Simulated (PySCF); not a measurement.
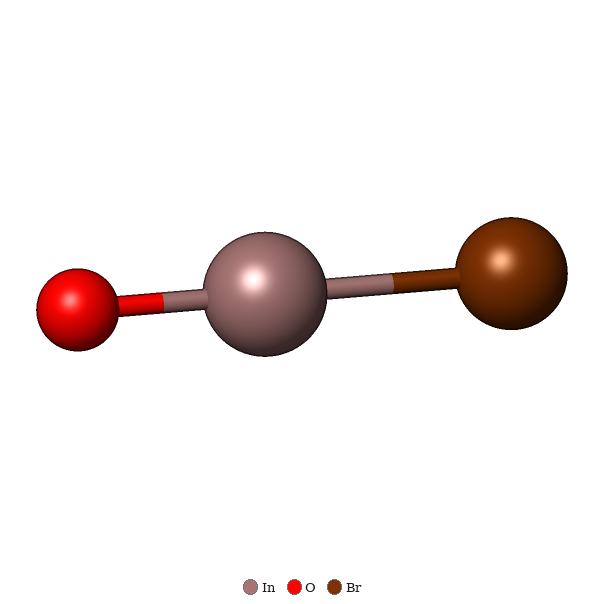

The geometry was computed by an optimisation with PBE0/def2-TZVP with core potentials.

Describe the molecule.

Formula InBrO. This geometry has C∞v symmetry. All atoms lie on one line. Coordination: 1 In linear.

The calculation behind this (3 atoms in its input) took 32 s on 4 threads (processor not recorded).
